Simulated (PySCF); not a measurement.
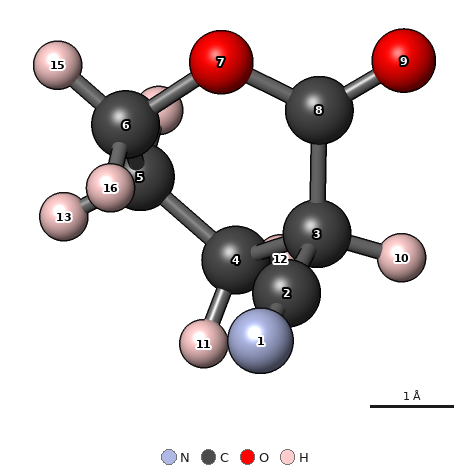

*The input geometry (ball-and-stick view, seen at a tilt; atoms are numbered from 1 in the order of the input).*

Bond lengths as drawn: C–C 1.44 to 1.55 Å, C–H 1.09 to 1.10 Å, C–N 1.14 Å and C–O 1.20 to 1.42 Å.

## NMR shielding calculation of C6H7NO2

The run: NMR shielding calculation of C6H7NO2. Method and program: GIAO PBE0/pcSseg-1 NMR shielding, non-relativistic, gas phase (PySCF 2.14.0).

The geometry comes from this level: GFN2-xTB. It belongs to a series of runs on one base structure; here: PBE0/pcSseg-1; damp 0.2. Figures and captions count atoms from 1; the log counts them from 0 in places.

The input:
```
{"job": {"kind": "nmr", "xc": "PBE0", "basis": "pcSseg-1", "pop": false, "scf": {"damp": 0.2}}, "charge": 0, "multiplicity": 1}
N      1.962814     0.820760     2.049582
C      1.553482     0.148459     1.220513
C      1.004880    -0.695016     0.184246
C     -0.463346    -1.056925     0.501413
C     -1.432175    -0.055022    -0.136802
C     -0.717717     1.269493    -0.378501
O      0.321666     1.081969    -1.330120
C      1.161565     0.068641    -1.141708
O      1.999723    -0.212512    -1.948359
H      1.629335    -1.591871     0.119840
H     -0.590909    -1.067406     1.586194
H     -0.668990    -2.062175     0.132949
H     -2.299899     0.104422     0.501782
H     -1.780669    -0.427662    -1.102598
H     -1.381551     2.012059    -0.824362
H     -0.305807     1.671731     0.554521
```

The first line tells a small driver script what to run in PySCF; the rest is the geometry in Å.

Hardware: 1 CPU thread, shared host.

Run as:
```bash
OMP_NUM_THREADS=1 python <driver script> task.json out
```

What the program printed:
```
damping 0.20 in the first 6 cycles
final grid: 138264 points
cycle   1  E = -437.2931328037  dE =  1.657e+00  |g| = 1.006e+00  |ddm| = 3.699e+00
cycle   2  E = -437.0620353234  dE =  2.311e-01  |g| = 1.505e+00  |ddm| = 1.759e+00
cycle   3  E = -436.6793710513  dE =  3.827e-01  |g| = 2.053e+00  |ddm| = 2.237e+00
cycle   4  E = -435.2698052127  dE =  1.410e+00  |g| = 3.224e+00  |ddm| = 4.320e+00
cycle   5  E = -434.1639108352  dE =  1.106e+00  |g| = 4.043e+00  |ddm| = 5.330e+00
cycle   6  E = -413.8005233920  dE =  2.036e+01  |g| = 8.286e+00  |ddm| = 1.589e+01
cycle   7  E = -345.7103058150  dE =  6.809e+01  |g| = 1.728e+01  |ddm| = 3.878e+01
cycle   8  E = -420.5061918103  dE = -7.480e+01  |g| = 6.689e+00  |ddm| = 4.209e+01
cycle   9  E = -417.7404872007  dE =  2.766e+00  |g| = 6.889e+00  |ddm| = 2.544e+01
cycle  10  E = -437.0922109509  dE = -1.935e+01  |g| = 1.200e+00  |ddm| = 1.619e+01
cycle  11  E = -437.0708864717  dE =  2.132e-02  |g| = 1.406e+00  |ddm| = 2.430e+00
cycle  12  E = -437.4590383684  dE = -3.882e-01  |g| = 4.130e-01  |ddm| = 1.313e+00
cycle  13  E = -437.4872085693  dE = -2.817e-02  |g| = 1.527e-01  |ddm| = 3.457e-01
cycle  14  E = -437.4918162421  dE = -4.608e-03  |g| = 4.377e-02  |ddm| = 1.135e-01
cycle  15  E = -437.4921423560  dE = -3.261e-04  |g| = 2.287e-02  |ddm| = 4.611e-02
cycle  16  E = -437.4922596348  dE = -1.173e-04  |g| = 5.753e-03  |ddm| = 2.650e-02
cycle  17  E = -437.4922650367  dE = -5.402e-06  |g| = 2.893e-03  |ddm| = 6.149e-03
cycle  18  E = -437.4922665182  dE = -1.482e-06  |g| = 4.405e-04  |ddm| = 1.960e-03
cycle  19  E = -437.4922665545  dE = -3.624e-08  |g| = 1.843e-04  |ddm| = 5.264e-04
cycle  20  E = -437.4922665618  dE = -7.351e-09  |g| = 3.764e-05  |ddm| = 1.435e-04
cycle  21  E = -437.4922665621  dE = -3.002e-10  |g| = 7.013e-06  |ddm| = 3.845e-05
converged SCF energy = -437.4922665621

GIAO shielding tensors (ppm)
atom      isotropic    diamagn.    paramagn.     s11        s22        s33       span
  0 N      -37.447     339.045    -376.492   -208.527   -184.957    281.142    489.668
  1 C       63.069     261.981    -198.912    -58.051    -46.476    293.733    351.784
  2 C      155.239     252.491     -97.253    143.237    154.595    167.884     24.647
  3 C      159.804     246.380     -86.576    147.147    159.778    172.487     25.340
  4 C      160.712     248.529     -87.817    151.288    163.340    167.506     16.218
  5 C      119.477     247.243    -127.765     91.287    107.114    160.031     68.745
  6 O      113.448     397.537    -284.089    -91.268    186.054    245.557    336.824
  7 C       18.987     246.765    -227.778    -82.579     65.698     73.842    156.420
  8 O     -137.514     397.637    -535.151   -433.239   -233.931    254.629    687.867
  9 H       28.297      29.607      -1.310     24.795     26.288     33.808      9.013
 10 H       29.390      30.057      -0.667     24.824     28.489     34.857     10.034
 11 H       29.437      29.919      -0.481     24.200     27.811     36.301     12.100
 12 H       29.844      29.408       0.436     25.242     27.614     36.677     11.436
 13 H       29.882      29.880       0.003     25.266     27.816     36.564     11.298
 14 H       27.227      28.553      -1.325     22.463     26.409     32.810     10.348
 15 H       26.690      30.947      -4.257     24.089     25.787     30.194      6.105
```

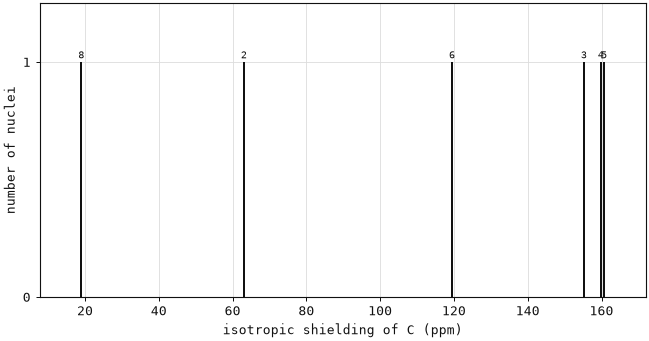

*Isotropic shieldings of the carbon nuclei in this fixed geometry, labelled by atom number; shielding grows to the right, so chemical shift grows to the left.*

The least shielded is C8 (19.0 ppm), the most shielded C5 (160.7 ppm).

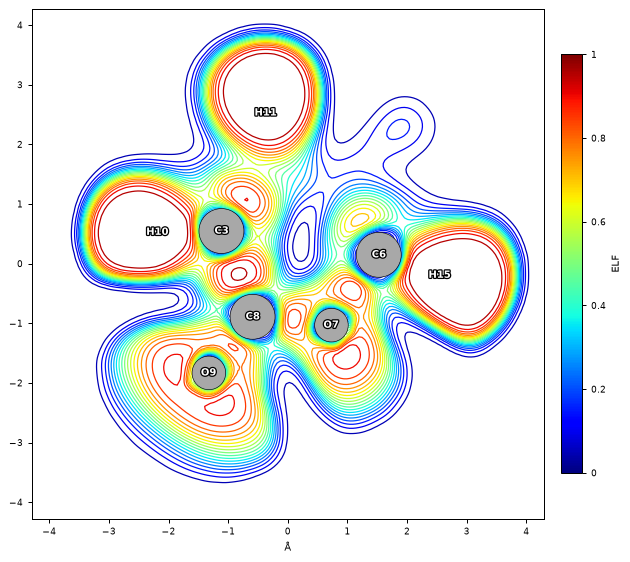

*Electron localisation function on the plane of atoms C6, O7 and C8. Grey discs, where drawn, cover atomic cores.*

The section cuts through C, O and H sites. C–O (1.20 Å): the ELF peaks at about 0.85 between the atoms; a multiple bond by its length, whose ELF region spreads away from the axis. C–C (1.54 Å): the ELF peaks at about 0.95 between the atoms, which marks localised, shared-pair bonding.

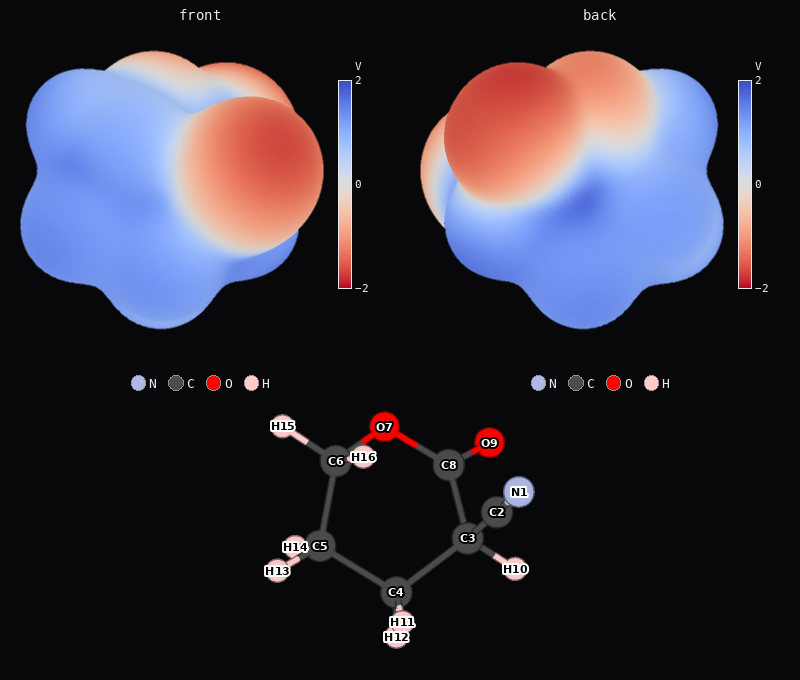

*The electrostatic potential painted on the density surface at 0.002 e/bohr³, seen face on and from behind; red is negative and blue positive. The bare structure is drawn below in the same view.*

A positive charge is drawn to the negative regions and a negative charge to the positive ones. Its dipole moment is 5.31 D.

Key numbers:

| quantity | value |
| --- | --- |
| outcome | converged |
| total energy | −437.492267 hartree |
| HOMO | −8.27 eV |
| LUMO | −0.55 eV |
| dipole moment | 5.31 D |
| isotropic shielding, N | −37.4 ppm |
| isotropic shielding, C | 19.0 to 160.7 ppm |
| isotropic shielding, O | −137.5 to 113.4 ppm |
| isotropic shielding, H | 26.7 to 29.9 ppm |
| wall time | 46 s |
| peak memory | 0.76 GiB |

Settings chosen away from the usual ones: PBE0/pcSseg-1; damp 0.2.

Hardware used: one thread of Arm Neoverse V2. The machine was shared with other jobs.
